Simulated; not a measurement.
Structure (in its standard cell), the end point of a relaxation (final pressure about 8.9 GPa) with DFT, PAW plane waves, r2scan; the starting structure was generated, so it need not be a known form of this composition:

```
CELL_PARAMETERS angstrom
6.24978 0.00000 0.00000
-3.12489 5.41247 0.00000
0.00000 0.00000 10.13244
ATOMIC_POSITIONS crystal
Bi 0.00000 0.00000 0.50000
Bi 0.00000 0.00000 0.00000
Bi 0.82929 0.65858 0.75000
Bi 0.17071 0.82929 0.25000
Bi 0.34142 0.17071 0.75000
Bi 0.17071 0.34142 0.25000
Bi 0.82929 0.17071 0.75000
Bi 0.65858 0.82929 0.25000
As 0.33333 0.66667 0.47833
As 0.66667 0.33333 0.97833
As 0.33333 0.66667 0.02167
As 0.66667 0.33333 0.52167
```

Predict the [101] zone-axis pattern (100 kV, kinematic, B = 0.8 Å²).

Answer. The spots form a centred rectangular net whose two shortest vectors correspond to d = 5.41 Å and 4.77 Å, 63.8° apart. They are 0 1 0 and 1 0 -1. The pattern has symmetry 2mm. A glide plane extinguishes reflections such as 1 -2 -1, 1 1 -1; reflections such as 2 -3 -2, 2 1 -2 are allowed by the space group alone, but for these atoms absent or too weak to see.

Strongest reflections with d > 1.43 Å, one of each family (|F|² from tabulated Gaussian fits of the electron scattering factors, times a small damping for the curvature of the Ewald sphere):

```csv
hkl,d (Å),I (strongest = 100)
2 -1 -2,2.660,100
2 0 -2,2.387,37
1 0 -1,4.774,23
0 1 0,5.412,16
0 2 0,2.706,12
0 3 0,1.804,6
```

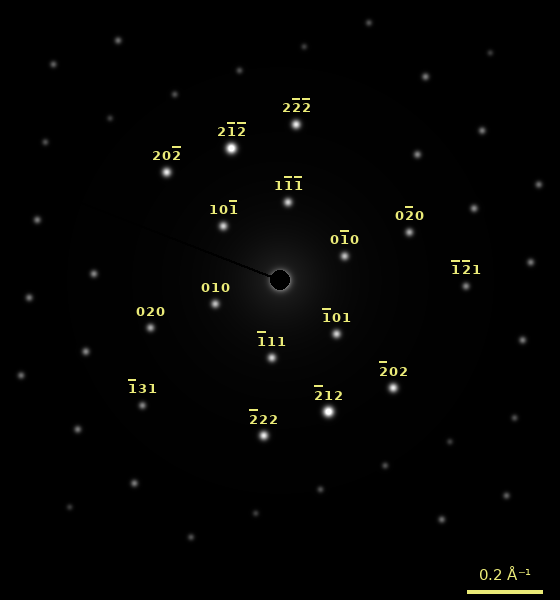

Calculated pattern, seen from the source side with [101] pointing towards the source.

Cost: the run behind this (12 atoms in its input) needed 5 min of wall time on 2 threads of Intel Xeon 6975P-C (Granite Rapids). Launch command: `dft run input.yaml --threads 2 --pin off --max-ram 3584MiB --backend cpu --events-out ev --progress --plain --runs-dir out`. The host was shared, and the program was a development build.
